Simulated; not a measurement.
Consider VS2 (1H sheet).

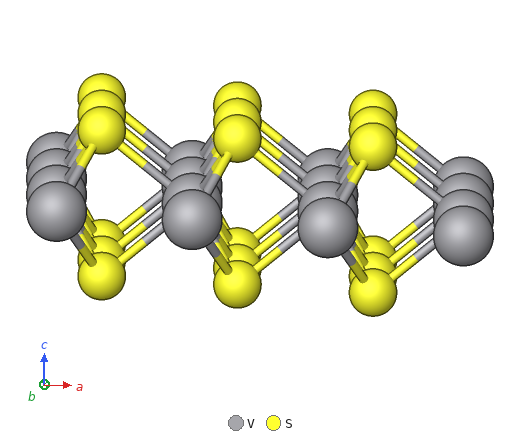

The structure (vanadium grey, sulfur yellow). Bonds to atoms that aren't drawn are left out. 3×3×1 cells are drawn. Some periodic images of atoms are drawn too.

The cell holds 3 atoms: 1 V and 2 S. Its edges and angles: a = 3.167 Å, b = 3.167 Å, c = 30.002 Å, α = 90.0°, β = 90.0°, γ = 120.0°. Vacuum lies along c.

```xyz
3
Lattice="-2.7423 1.5833 0.0000 0.0000 -3.1666 0.0000 0.0000 0.0000 30.0017" Properties=species:S:1:pos:R:3
V     0.0000    0.0000    9.3954
S    -0.9141   -1.5833   10.8778
S    -0.9141   -1.5833    7.9131
```

The structure was relaxed with PBE. The structure was generated from a model, not taken from a measurement. The runs that relaxed it are not among those shown. The program's search for lower electronic states was switched off, so nothing shows that the state found is the lowest. PAW set soft_2, made with PBE.

A constrained-RPA run (non-magnetic PBE; V d + anion p, bands v7 to c4, 6×6×1 mesh, medium accuracy) builds 11 functions on bands 9.4 eV wide, with 13.0 electrons in the window. The bare on-site interaction is 18.1 eV and the bare J 0.62 eV.

Estimate U, U′ and J.

On the V d shell, U = 9.23 eV (51 % of the bare value), U′ = 8.22 eV, J = 0.50 eV.

The parent state is non-magnetic and the interaction static (zero frequency); U depends on the window and the orbitals, so it belongs to this model alone. A window that holds the anion p bands defines a model with explicit ligands; its U belongs to that model and is not the U of DFT+U.

The run (SCF and constrained RPA, PBE, VS2, 3 atoms, k-mesh 12×12×1, cutoff 420 eV, screening k-mesh 6×6×1) took 6.6 min on 4 threads of Arm Neoverse V2, shared host.

[Paths, hosts, dates, memory and timing lines, banners, echoed tables and standing remarks are left out of the program output.]

[Logs are printed without paths, hosts, clocks, repeated set-up lines and the standing remarks that a program may print on its own settings, such as how far it seeks lower states.]

[Runs of the session that timed out or met a known fault of the program may be left out.]

[Hosts, paths, dates, database ids (printed as entryN), source tags and the programs' standing remarks are cut or masked in the printed files.]
